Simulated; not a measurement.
Molecular dynamics, with input and output: ZrPNH₅Cl₂F (part 1 of 5)

ZrPNH₅Cl₂F, computed with RKS B3LYP/def2-SVP.

It belongs to a series of runs on one base structure; here: dynamics from the highest image of the converged band. Figures and captions count atoms from 1; the log counts them from 0 in places.

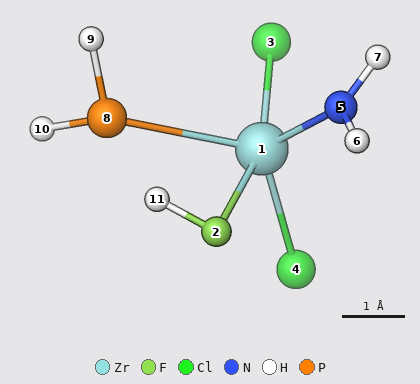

Fig. 1: The structure as given in the input (ball-and-stick view, seen at a tilt; atoms are numbered from 1 in the order of the input). Sticks mark near contacts.

### The input
```yaml
crystal:
  periodic: [false, false, false]
  atoms:
    - { symbol: Zr, position_ang: [0.020307, 0.446091, -0.592154] }
    - { symbol: F, position_ang: [-0.945191, 0.882981, 1.396668] }
    - { symbol: Cl, position_ang: [1.613605, 0.189312, -2.316302] }
    - { symbol: Cl, position_ang: [-1.758598, 1.6749, -1.590099] }
    - { symbol: "N", position_ang: [-0.290722, -1.482934, -0.125362] }
    - { symbol: H, position_ang: [-1.001952, -1.77634, 0.546735] }
    - { symbol: H, position_ang: [0.085426, -2.297867, -0.609247] }
    - { symbol: P, position_ang: [1.658605, 1.513818, 1.323413] }
    - { symbol: H, position_ang: [2.806008, 0.770917, 1.682151] }
    - { symbol: H, position_ang: [2.199035, 2.794421, 1.060825] }
    - { symbol: H, position_ang: [-0.000624, 1.241501, 1.855769] }
basis:
  gaussian: { orbitals: def2-SVP }
hamiltonian:
  xc: b3lyp
md:
  timestep: 0.5
  n_steps: 200
  ensemble: nve
  temperature: 100.0
  initial_velocities: maxwell_boltzmann
  seed: 10100
```

Machine: 4 threads of Intel Xeon (Granite Rapids), 32 GiB of memory available, shared host.

Launched with:
```bash
dft run input.yaml --threads 4 --pin off --max-ram 5120MiB --backend cpu --events-out ev --progress --plain --runs-dir out
```

### The program's output
```
Engine: dft, x86_64-unknown-linux-gnu
Functional definition: B3LYP
  parameter a0 = 0.2
  parameter ax = 0.72
  parameter ac = 0.81
  exchange = (1 - a0 - ax)*slater_x + ax*b88_x + a0*exact_x
  correlation = (1 - ac)*vwn_rpa_c + ac*lyp_c
1443 factors; integrals over basis functions are off by at most 2.9e-4 eV
mean field evaluation 1: about -39887.4544 eV, gradient 6.7e1 eV
mean field evaluation 2: about -39833.7492 eV, gradient 1.6e2 eV
mean field evaluation 4: about -39896.1804 eV, gradient 1.3e1 eV
mean field evaluation 8: about -39896.6776 eV, gradient 5.9e-1 eV
mean field evaluation 16: about -39896.6785 eV, gradient 9.0e-5 eV
mean field -39896.67850357 eV, -1466.1758920663 hartree, gradient 3.1e-5 eV, S^2 0.000000; 0 other end points of the search recorded, 0 dependent functions left out
the calculation of the forces begins
reference -39896.67888120 eV, -1466.1759059439 hartree; 41, 41 occupied and 97, 97 virtual orbitals, 1443 factors
md step     0: t =     0.00 fs  T =   100.0 K  F+E_penalty+E_count = -39896.67850357 eV  E_kin = 0.116334 eV  conserved = -39896.56216957 eV  (31 SCF iters)
these checks for a lower state are left out or cut short: starts, cluster_reference, orbital_swaps, neighbouring_geometries, increment
1443 factors; integrals over basis functions are off by at most 2.8e-4 eV
mean field -39896.67733079 eV, -1466.1758489673 hartree, gradient 2.5e-5 eV, S^2 0.000000; 0 other end points of the search recorded, 0 dependent functions left out
the calculation of the forces begins
reference -39896.67770849 eV, -1466.1758628476 hartree; 41, 41 occupied and 97, 97 virtual orbitals, 1443 factors
md step     1: t =     0.50 fs  T =    99.0 K  F+E_penalty+E_count = -39896.67733079 eV  E_kin = 0.115182 eV  conserved = -39896.56214893 eV  (27 SCF iters)
[... from here on the SCF iterations and repeated set-up lines of each step are left out, up to the last step ...]
md step     2: t =     1.00 fs  T =    95.7 K  F+E_penalty+E_count = -39896.67339971 eV  E_kin = 0.111306 eV  conserved = -39896.56209371 eV  (27 SCF iters)
md step     3: t =     1.50 fs  T =    90.7 K  F+E_penalty+E_count = -39896.66756455 eV  E_kin = 0.105541 eV  conserved = -39896.56202342 eV  (26 SCF iters)
md step     4: t =     2.00 fs  T =    85.1 K  F+E_penalty+E_count = -39896.66091762 eV  E_kin = 0.098956 eV  conserved = -39896.56196190 eV  (27 SCF iters)
md step     5: t =     2.50 fs  T =    79.5 K  F+E_penalty+E_count = -39896.65442255 eV  E_kin = 0.092496 eV  conserved = -39896.56192629 eV  (26 SCF iters)
md step     6: t =     3.00 fs  T =    74.6 K  F+E_penalty+E_count = -39896.64864895 eV  E_kin = 0.086729 eV  conserved = -39896.56191958 eV  (28 SCF iters)
md step     7: t =     3.50 fs  T =    70.3 K  F+E_penalty+E_count = -39896.64372163 eV  E_kin = 0.081790 eV  conserved = -39896.56193130 eV  (27 SCF iters)
md step     8: t =     4.00 fs  T =    66.6 K  F+E_penalty+E_count = -39896.63947573 eV  E_kin = 0.077530 eV  conserved = -39896.56194533 eV  (28 SCF iters)
md step     9: t =     4.50 fs  T =    63.4 K  F+E_penalty+E_count = -39896.63570122 eV  E_kin = 0.073752 eV  conserved = -39896.56194933 eV  (28 SCF iters)
md step    10: t =     5.00 fs  T =    60.5 K  F+E_penalty+E_count = -39896.63233559 eV  E_kin = 0.070396 eV  conserved = -39896.56193986 eV  (27 SCF iters)
md step    11: t =     5.50 fs  T =    58.1 K  F+E_penalty+E_count = -39896.62952180 eV  E_kin = 0.067600 eV  conserved = -39896.56192202 eV  (26 SCF iters)
md step    12: t =     6.00 fs  T =    56.4 K  F+E_penalty+E_count = -39896.62753404 eV  E_kin = 0.065629 eV  conserved = -39896.56190528 eV  (26 SCF iters)
md step    13: t =     6.50 fs  T =    55.6 K  F+E_penalty+E_count = -39896.62663230 eV  E_kin = 0.064734 eV  conserved = -39896.56189857 eV  (26 SCF iters)
md step    14: t =     7.00 fs  T =    55.9 K  F+E_penalty+E_count = -39896.62692161 eV  E_kin = 0.065015 eV  conserved = -39896.56190684 eV  (26 SCF iters)
md step    15: t =     7.50 fs  T =    57.0 K  F+E_penalty+E_count = -39896.62827301 eV  E_kin = 0.066344 eV  conserved = -39896.56192942 eV  (26 SCF iters)
md step    16: t =     8.00 fs  T =    58.8 K  F+E_penalty+E_count = -39896.63033403 eV  E_kin = 0.068374 eV  conserved = -39896.56196007 eV  (27 SCF iters)
md step    17: t =     8.50 fs  T =    60.7 K  F+E_penalty+E_count = -39896.63262717 eV  E_kin = 0.070638 eV  conserved = -39896.56198873 eV  (27 SCF iters)
md step    18: t =     9.00 fs  T =    62.5 K  F+E_penalty+E_count = -39896.63470814 eV  E_kin = 0.072703 eV  conserved = -39896.56200487 eV  (28 SCF iters)
md step    19: t =     9.50 fs  T =    63.9 K  F+E_penalty+E_count = -39896.63633074 eV  E_kin = 0.074329 eV  conserved = -39896.56200178 eV  (28 SCF iters)
md step    20: t =    10.00 fs  T =    65.0 K  F+E_penalty+E_count = -39896.63754871 eV  E_kin = 0.075568 eV  conserved = -39896.56198087 eV  (28 SCF iters)
md step    21: t =    10.50 fs  T =    66.0 K  F+E_penalty+E_count = -39896.63868931 eV  E_kin = 0.076736 eV  conserved = -39896.56195335 eV  (27 SCF iters)
md step    22: t =    11.00 fs  T =    67.3 K  F+E_penalty+E_count = -39896.64017695 eV  E_kin = 0.078240 eV  conserved = -39896.56193669 eV  (31 SCF iters)
md step    23: t =    11.50 fs  T =    69.0 K  F+E_penalty+E_count = -39896.64226444 eV  E_kin = 0.080318 eV  conserved = -39896.56194606 eV  (26 SCF iters)
md step    24: t =    12.00 fs  T =    71.2 K  F+E_penalty+E_count = -39896.64480362 eV  E_kin = 0.082819 eV  conserved = -39896.56198500 eV  (27 SCF iters)
md step    25: t =    12.50 fs  T =    73.2 K  F+E_penalty+E_count = -39896.64719489 eV  E_kin = 0.085153 eV  conserved = -39896.56204202 eV  (27 SCF iters)
md step    26: t =    13.00 fs  T =    74.3 K  F+E_penalty+E_count = -39896.64856862 eV  E_kin = 0.086474 eV  conserved = -39896.56209460 eV  (28 SCF iters)
md step    27: t =    13.50 fs  T =    73.9 K  F+E_penalty+E_count = -39896.64812526 eV  E_kin = 0.086004 eV  conserved = -39896.56212159 eV  (35 SCF iters)
md step    28: t =    14.00 fs  T =    71.7 K  F+E_penalty+E_count = -39896.64546608 eV  E_kin = 0.083354 eV  conserved = -39896.56211183 eV  (35 SCF iters)
md step    29: t =    14.50 fs  T =    67.7 K  F+E_penalty+E_count = -39896.64076975 eV  E_kin = 0.078702 eV  conserved = -39896.56206792 eV  (35 SCF iters)
md step    30: t =    15.00 fs  T =    62.5 K  F+E_penalty+E_count = -39896.63475558 eV  E_kin = 0.072752 eV  conserved = -39896.56200331 eV  (35 SCF iters)
md step    31: t =    15.50 fs  T =    57.2 K  F+E_penalty+E_count = -39896.62847515 eV  E_kin = 0.066539 eV  conserved = -39896.56193585 eV  (28 SCF iters)
md step    32: t =    16.00 fs  T =    52.6 K  F+E_penalty+E_count = -39896.62302929 eV  E_kin = 0.061148 eV  conserved = -39896.56188167 eV  (28 SCF iters)
md step    33: t =    16.50 fs  T =    49.4 K  F+E_penalty+E_count = -39896.61930831 eV  E_kin = 0.057457 eV  conserved = -39896.56185116 eV  (29 SCF iters)
md step    34: t =    17.00 fs  T =    48.1 K  F+E_penalty+E_count = -39896.61782269 eV  E_kin = 0.055975 eV  conserved = -39896.56184736 eV  (28 SCF iters)
md step    35: t =    17.50 fs  T =    48.8 K  F+E_penalty+E_count = -39896.61865227 eV  E_kin = 0.056786 eV  conserved = -39896.56186642 eV  (27 SCF iters)
md step    36: t =    18.00 fs  T =    51.2 K  F+E_penalty+E_count = -39896.62150844 eV  E_kin = 0.059609 eV  conserved = -39896.56189950 eV  (27 SCF iters)
md step    37: t =    18.50 fs  T =    55.0 K  F+E_penalty+E_count = -39896.62587714 eV  E_kin = 0.063941 eV  conserved = -39896.56193596 eV  (28 SCF iters)
md step    38: t =    19.00 fs  T =    59.5 K  F+E_penalty+E_count = -39896.63118830 eV  E_kin = 0.069221 eV  conserved = -39896.56196773 eV  (27 SCF iters)
md step    39: t =    19.50 fs  T =    64.4 K  F+E_penalty+E_count = -39896.63694281 eV  E_kin = 0.074950 eV  conserved = -39896.56199294 eV  (27 SCF iters)
md step    40: t =    20.00 fs  T =    69.4 K  F+E_penalty+E_count = -39896.64273984 eV  E_kin = 0.080723 eV  conserved = -39896.56201675 eV  (28 SCF iters)
md step    41: t =    20.50 fs  T =    74.1 K  F+E_penalty+E_count = -39896.64819737 eV  E_kin = 0.086150 eV  conserved = -39896.56204701 eV  (28 SCF iters)
md step    42: t =    21.00 fs  T =    78.0 K  F+E_penalty+E_count = -39896.65283428 eV  E_kin = 0.090747 eV  conserved = -39896.56208696 eV  (26 SCF iters)
md step    43: t =    21.50 fs  T =    80.7 K  F+E_penalty+E_count = -39896.65602640 eV  E_kin = 0.093897 eV  conserved = -39896.56212912 eV  (27 SCF iters)
md step    44: t =    22.00 fs  T =    81.6 K  F+E_penalty+E_count = -39896.65711809 eV  E_kin = 0.094960 eV  conserved = -39896.56215825 eV  (31 SCF iters)
md step    45: t =    22.50 fs  T =    80.4 K  F+E_penalty+E_count = -39896.65565802 eV  E_kin = 0.093499 eV  conserved = -39896.56215876 eV  (27 SCF iters)
md step    46: t =    23.00 fs  T =    76.9 K  F+E_penalty+E_count = -39896.65163859 eV  E_kin = 0.089515 eV  conserved = -39896.56212393 eV  (28 SCF iters)
md step    47: t =    23.50 fs  T =    71.8 K  F+E_penalty+E_count = -39896.64560093 eV  E_kin = 0.083541 eV  conserved = -39896.56206003 eV  (28 SCF iters)
md step    48: t =    24.00 fs  T =    65.8 K  F+E_penalty+E_count = -39896.63854311 eV  E_kin = 0.076560 eV  conserved = -39896.56198303 eV  (27 SCF iters)
md step    49: t =    24.50 fs  T =    60.0 K  F+E_penalty+E_count = -39896.63167185 eV  E_kin = 0.069759 eV  conserved = -39896.56191284 eV  (28 SCF iters)
md step    50: t =    25.00 fs  T =    55.2 K  F+E_penalty+E_count = -39896.62609505 eV  E_kin = 0.064230 eV  conserved = -39896.56186553 eV  (27 SCF iters)
md step    51: t =    25.50 fs  T =    52.2 K  F+E_penalty+E_count = -39896.62256371 eV  E_kin = 0.060714 eV  conserved = -39896.56184995 eV  (27 SCF iters)
md step    52: t =    26.00 fs  T =    51.1 K  F+E_penalty+E_count = -39896.62132895 eV  E_kin = 0.059463 eV  conserved = -39896.56186607 eV  (27 SCF iters)
md step    53: t =    26.50 fs  T =    51.8 K  F+E_penalty+E_count = -39896.62213944 eV  E_kin = 0.060233 eV  conserved = -39896.56190630 eV  (28 SCF iters)
md step    54: t =    27.00 fs  T =    53.6 K  F+E_penalty+E_count = -39896.62436428 eV  E_kin = 0.062407 eV  conserved = -39896.56195762 eV  (27 SCF iters)
md step    55: t =    27.50 fs  T =    56.0 K  F+E_penalty+E_count = -39896.62720268 eV  E_kin = 0.065197 eV  conserved = -39896.56200532 eV  (27 SCF iters)
md step    56: t =    28.00 fs  T =    58.4 K  F+E_penalty+E_count = -39896.62992142 eV  E_kin = 0.067884 eV  conserved = -39896.56203699 eV  (29 SCF iters)
md step    57: t =    28.50 fs  T =    60.2 K  F+E_penalty+E_count = -39896.63205147 eV  E_kin = 0.070004 eV  conserved = -39896.56204703 eV  (28 SCF iters)
md step    58: t =    29.00 fs  T =    61.4 K  F+E_penalty+E_count = -39896.63347828 eV  E_kin = 0.071440 eV  conserved = -39896.56203789 eV  (35 SCF iters)
md step    59: t =    29.50 fs  T =    62.2 K  F+E_penalty+E_count = -39896.63440126 eV  E_kin = 0.072383 eV  conserved = -39896.56201814 eV  (35 SCF iters)
md step    60: t =    30.00 fs  T =    62.9 K  F+E_penalty+E_count = -39896.63519730 eV  E_kin = 0.073201 eV  conserved = -39896.56199663 eV  (35 SCF iters)
md step    61: t =    30.50 fs  T =    63.9 K  F+E_penalty+E_count = -39896.63627589 eV  E_kin = 0.074298 eV  conserved = -39896.56197751 eV  (28 SCF iters)
md step    62: t =    31.00 fs  T =    65.4 K  F+E_penalty+E_count = -39896.63800069 eV  E_kin = 0.076040 eV  conserved = -39896.56196059 eV  (28 SCF iters)
md step    63: t =    31.50 fs  T =    67.7 K  F+E_penalty+E_count = -39896.64067442 eV  E_kin = 0.078726 eV  conserved = -39896.56194800 eV  (27 SCF iters)
md step    64: t =    32.00 fs  T =    71.0 K  F+E_penalty+E_count = -39896.64450534 eV  E_kin = 0.082558 eV  conserved = -39896.56194691 eV  (27 SCF iters)
md step    65: t =    32.50 fs  T =    75.2 K  F+E_penalty+E_count = -39896.64950223 eV  E_kin = 0.087535 eV  conserved = -39896.56196693 eV  (27 SCF iters)
md step    66: t =    33.00 fs  T =    80.2 K  F+E_penalty+E_count = -39896.65534285 eV  E_kin = 0.093332 eV  conserved = -39896.56201083 eV  (31 SCF iters)
md step    67: t =    33.50 fs  T =    85.3 K  F+E_penalty+E_count = -39896.66134147 eV  E_kin = 0.099272 eV  conserved = -39896.56206915 eV  (28 SCF iters)
md step    68: t =    34.00 fs  T =    89.8 K  F+E_penalty+E_count = -39896.66658910 eV  E_kin = 0.104465 eV  conserved = -39896.56212457 eV  (28 SCF iters)
md step    69: t =    34.50 fs  T =    92.9 K  F+E_penalty+E_count = -39896.67020855 eV  E_kin = 0.108047 eV  conserved = -39896.56216141 eV  (35 SCF iters)
md step    70: t =    35.00 fs  T =    94.1 K  F+E_penalty+E_count = -39896.67158845 eV  E_kin = 0.109416 eV  conserved = -39896.56217290 eV  (35 SCF iters)
md step    71: t =    35.50 fs  T =    93.1 K  F+E_penalty+E_count = -39896.67049416 eV  E_kin = 0.108334 eV  conserved = -39896.56216061 eV  (35 SCF iters)
md step    72: t =    36.00 fs  T =    90.2 K  F+E_penalty+E_count = -39896.66705575 eV  E_kin = 0.104925 eV  conserved = -39896.56213033 eV  (35 SCF iters)
md step    73: t =    36.50 fs  T =    85.6 K  F+E_penalty+E_count = -39896.66169865 eV  E_kin = 0.099613 eV  conserved = -39896.56208599 eV  (35 SCF iters)
md step    74: t =    37.00 fs  T =    80.0 K  F+E_penalty+E_count = -39896.65509005 eV  E_kin = 0.093061 eV  conserved = -39896.56202909 eV  (28 SCF iters)
md step    75: t =    37.50 fs  T =    74.1 K  F+E_penalty+E_count = -39896.64811555 eV  E_kin = 0.086154 eV  conserved = -39896.56196136 eV  (28 SCF iters)
md step    76: t =    38.00 fs  T =    68.7 K  F+E_penalty+E_count = -39896.64184317 eV  E_kin = 0.079954 eV  conserved = -39896.56188964 eV  (28 SCF iters)
md step    77: t =    38.50 fs  T =    65.0 K  F+E_penalty+E_count = -39896.63740423 eV  E_kin = 0.075576 eV  conserved = -39896.56182859 eV  (27 SCF iters)
md step    78: t =    39.00 fs  T =    63.6 K  F+E_penalty+E_count = -39896.63575625 eV  E_kin = 0.073959 eV  conserved = -39896.56179739 eV  (28 SCF iters)
md step    79: t =    39.50 fs  T =    65.0 K  F+E_penalty+E_count = -39896.63738145 eV  E_kin = 0.075570 eV  conserved = -39896.56181119 eV  (27 SCF iters)
md step    80: t =    40.00 fs  T =    68.9 K  F+E_penalty+E_count = -39896.64205539 eV  E_kin = 0.080184 eV  conserved = -39896.56187165 eV  (26 SCF iters)
md step    81: t =    40.50 fs  T =    74.7 K  F+E_penalty+E_count = -39896.64882532 eV  E_kin = 0.086861 eV  conserved = -39896.56196418 eV  (27 SCF iters)
md step    82: t =    41.00 fs  T =    81.0 K  F+E_penalty+E_count = -39896.65623931 eV  E_kin = 0.094176 eV  conserved = -39896.56206366 eV  (28 SCF iters)
md step    83: t =    41.50 fs  T =    86.5 K  F+E_penalty+E_count = -39896.66273758 eV  E_kin = 0.100592 eV  conserved = -39896.56214593 eV  (28 SCF iters)
md step    84: t =    42.00 fs  T =    90.1 K  F+E_penalty+E_count = -39896.66704397 eV  E_kin = 0.104850 eV  conserved = -39896.56219388 eV  (35 SCF iters)
md step    85: t =    42.50 fs  T =    91.3 K  F+E_penalty+E_count = -39896.66844179 eV  E_kin = 0.106242 eV  conserved = -39896.56219995 eV  (35 SCF iters)
md step    86: t =    43.00 fs  T =    90.0 K  F+E_penalty+E_count = -39896.66689737 eV  E_kin = 0.104733 eV  conserved = -39896.56216393 eV  (35 SCF iters)
md step    87: t =    43.50 fs  T =    86.8 K  F+E_penalty+E_count = -39896.66305639 eV  E_kin = 0.100964 eV  conserved = -39896.56209207 eV  (30 SCF iters)
md step    88: t =    44.00 fs  T =    82.6 K  F+E_penalty+E_count = -39896.65812530 eV  E_kin = 0.096126 eV  conserved = -39896.56199937 eV  (28 SCF iters)
md step    89: t =    44.50 fs  T =    78.8 K  F+E_penalty+E_count = -39896.65361187 eV  E_kin = 0.091700 eV  conserved = -39896.56191189 eV  (27 SCF iters)
md step    90: t =    45.00 fs  T =    76.5 K  F+E_penalty+E_count = -39896.65090774 eV  E_kin = 0.089046 eV  conserved = -39896.56186155 eV  (28 SCF iters)
md step    91: t =    45.50 fs  T =    76.4 K  F+E_penalty+E_count = -39896.65079900 eV  E_kin = 0.088927 eV  conserved = -39896.56187244 eV  (28 SCF iters)
md step    92: t =    46.00 fs  T =    78.4 K  F+E_penalty+E_count = -39896.65311397 eV  E_kin = 0.091170 eV  conserved = -39896.56194396 eV  (28 SCF iters)
md step    93: t =    46.50 fs  T =    81.4 K  F+E_penalty+E_count = -39896.65673856 eV  E_kin = 0.094691 eV  conserved = -39896.56204791 eV  (28 SCF iters)
md step    94: t =    47.00 fs  T =    84.2 K  F+E_penalty+E_count = -39896.66004935 eV  E_kin = 0.097908 eV  conserved = -39896.56214178 eV  (29 SCF iters)
md step    95: t =    47.50 fs  T =    85.4 K  F+E_penalty+E_count = -39896.66156338 eV  E_kin = 0.099373 eV  conserved = -39896.56219042 eV  (29 SCF iters)
md step    96: t =    48.00 fs  T =    84.5 K  F+E_penalty+E_count = -39896.66047398 eV  E_kin = 0.098291 eV  conserved = -39896.56218290 eV  (28 SCF iters)
md step    97: t =    48.50 fs  T =    81.4 K  F+E_penalty+E_count = -39896.65683103 eV  E_kin = 0.094699 eV  conserved = -39896.56213198 eV  (27 SCF iters)
md step    98: t =    49.00 fs  T =    76.8 K  F+E_penalty+E_count = -39896.65136190 eV  E_kin = 0.089300 eV  conserved = -39896.56206186 eV  (28 SCF iters)
md step    99: t =    49.50 fs  T =    71.5 K  F+E_penalty+E_count = -39896.64511511 eV  E_kin = 0.083122 eV  conserved = -39896.56199304 eV  (28 SCF iters)
md step   100: t =    50.00 fs  T =    66.4 K  F+E_penalty+E_count = -39896.63914683 eV  E_kin = 0.077212 eV  conserved = -39896.56193520 eV  (28 SCF iters)
md step   101: t =    50.50 fs  T =    62.3 K  F+E_penalty+E_count = -39896.63436405 eV  E_kin = 0.072475 eV  conserved = -39896.56188860 eV  (27 SCF iters)
md step   102: t =    51.00 fs  T =    59.9 K  F+E_penalty+E_count = -39896.63150289 eV  E_kin = 0.069651 eV  conserved = -39896.56185199 eV  (28 SCF iters)
md step   103: t =    51.50 fs  T =    59.6 K  F+E_penalty+E_count = -39896.63113891 eV  E_kin = 0.069311 eV  conserved = -39896.56182771 eV  (28 SCF iters)
md step   104: t =    52.00 fs  T =    61.7 K  F+E_penalty+E_count = -39896.63364666 eV  E_kin = 0.071824 eV  conserved = -39896.56182290 eV  (27 SCF iters)
md step   105: t =    52.50 fs  T =    66.4 K  F+E_penalty+E_count = -39896.63908944 eV  E_kin = 0.077243 eV  conserved = -39896.56184676 eV  (27 SCF iters)
md step   106: t =    53.00 fs  T =    73.2 K  F+E_penalty+E_count = -39896.64708123 eV  E_kin = 0.085175 eV  conserved = -39896.56190593 eV  (29 SCF iters)
md step   107: t =    53.50 fs  T =    81.4 K  F+E_penalty+E_count = -39896.65669124 eV  E_kin = 0.094691 eV  conserved = -39896.56200022 eV  (28 SCF iters)
md step   108: t =    54.00 fs  T =    89.7 K  F+E_penalty+E_count = -39896.66646110 eV  E_kin = 0.104343 eV  conserved = -39896.56211844 eV  (35 SCF iters)
md step   109: t =    54.50 fs  T =    96.6 K  F+E_penalty+E_count = -39896.67459400 eV  E_kin = 0.112358 eV  conserved = -39896.56223645 eV  (30 SCF iters)
md step   110: t =    55.00 fs  T =   100.6 K  F+E_penalty+E_count = -39896.67934397 eV  E_kin = 0.117026 eV  conserved = -39896.56231835 eV  (35 SCF iters)
md step   111: t =    55.50 fs  T =   100.8 K  F+E_penalty+E_count = -39896.67956910 eV  E_kin = 0.117242 eV  conserved = -39896.56232669 eV  (35 SCF iters)
```

Cost: the B3LYP/def2-SVP dynamics run behind this (11 atoms in its input) took 5.9 min (wall time) on 4 threads of Intel Xeon 6975P-C (Granite Rapids). The machine was shared, so the time is rough. The program was a development build.
